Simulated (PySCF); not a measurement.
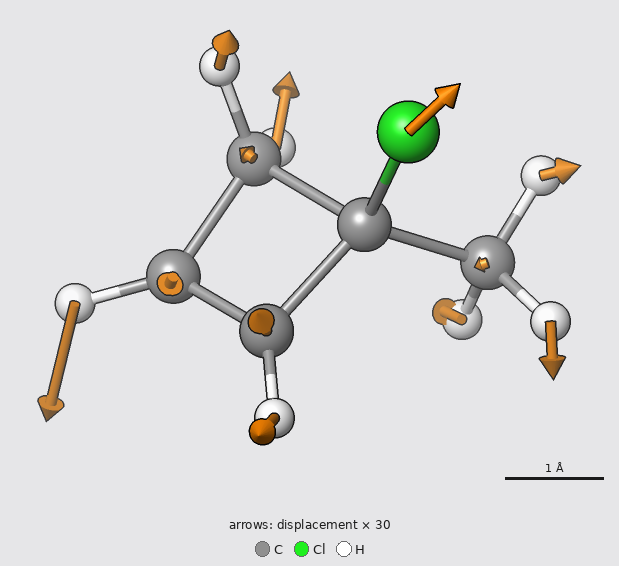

This is a relaxation of C5H7Cl. The starting structure is drawn; orange arrows show the displacements, magnified 30 times. The two geometries are superimposed by the best rigid fit.

The picture is a ball-and-stick view, seen at a tilt.

The start comes from GFN2-xTB.

Computed with PBE0-D3(BJ)/def2-SVP geometry optimisation, gas phase (PySCF 2.14.0, density-fitted response routines). 

Which element moves most?

Answer. Hydrogen: up to 0.049 Å, against 0.026 Å for chlorine.

What did the optimiser do to the structure, and how much energy did it gain?

Answer. The energy falls by 0.91 kcal/mol in 4 geometry steps. The largest force component goes from 0.72 to 0.017 eV/Å. The largest move after the best rigid fit is that of an H atom, 0.049 Å. Largest moves by element: H 0.049 Å, Cl 0.026 Å, C 0.019 Å. Among the contacts that change: C–H 1.074 → 1.093 Å, C–Cl 1.794 → 1.812 Å, C–H 1.088 → 1.100 Å, C–C 1.330 → 1.341 Å.

Time and hardware: the PBE0-D3(BJ)/def2-SVP geometry optimisation behind this (13 atoms in its input) needed 66 s of wall time on one thread (processor not recorded).
